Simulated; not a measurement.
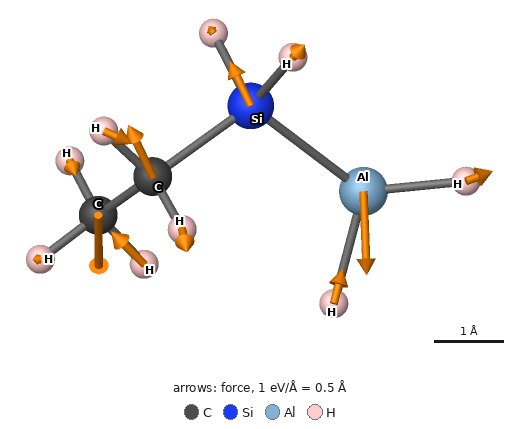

Starting geometry of C2H9AlSi (coarse preliminary run) with the computed forces as orange arrows. The picture is a ball-and-stick view, seen at a tilt.

The start comes from a force field.

Level of theory: RKS PBE-D4/def2-SVP. Set-up: force threshold 0.03 eV/Å; at most 200 steps.

Is this structure relaxed? If not, where do the atoms go?

Answer. It isn't relaxed: the largest force vector, on a C atom, is 3.30 eV/Å. The final displacements have little in common with the starting forces (cosine between the two patterns 0.18). The energy falls by 64.0 kJ/mol in 14 accepted moves (16 points after the start). The largest force component goes from 2.4 to 0.012 eV/Å. The line search rejected the trial steps at points 7, 9 of the run, counted from 0. The forces were under the threshold at step 6 (counted from 0), but the run went on from there. The atom that moves furthest after the best rigid fit is an H atom (0.83 Å). Largest moves by element: H 0.83 Å, Al 0.24 Å, Si 0.17 Å, C 0.14 Å. Among the contacts that change: Al–Si 2.312 → 2.465 Å, Al–H 1.720 → 1.609 Å, C–C 1.467 → 1.534 Å, C–H 1.173 → 1.111 Å. Bond angles that change, for instance: Si–Al–H 115.1° → 121.0°, H–Al–H 112.6° → 117.8°, H–C–H 110.7° → 105.9°. Cost: 22 s on 4 threads of Arm Neoverse V1, on a shared host.
